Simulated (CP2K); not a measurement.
# Acetylacetone enol: bond lengths and angles

Acetylacetone enol (C₅H₈O₂), its geometry optimised with PBE in CP2K. Hydrogen atoms carry no label.

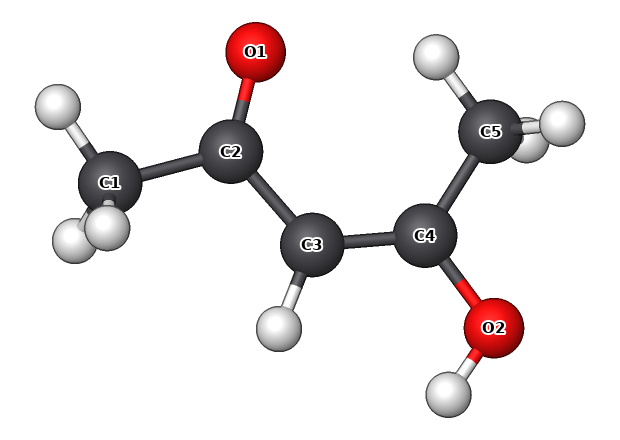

All atoms other than hydrogen lie in one plane, to within 0.02 Å. Among the bonds without hydrogen the shortest is a C–O bond with 1.239 Å, the longest a C–C bond with 1.521 Å.

| bond | length (Å) |
| --- | --- |
| C1–C2 | 1.521 |
| C2–O1 | 1.239 |
| C2–C3 | 1.465 |
| C3–C4 | 1.362 |
| C4–C5 | 1.488 |
| C4–O2 | 1.365 |

| angle | degrees |
| --- | --- |
| C1–C2–O1 | 120.4 |
| C1–C2–C3 | 115.6 |
| O1–C2–C3 | 124.0 |
| C2–C3–C4 | 125.7 |
| C3–C4–C5 | 128.1 |
| C3–C4–O2 | 121.0 |
| C5–C4–O2 | 110.9 |

Measured cost: 15 min on 2 threads of Arm Neoverse V2, shared host (CP2K, relaxation, PBE, C5H8O2, 15 atoms, basis TZV2P-MOLOPT).
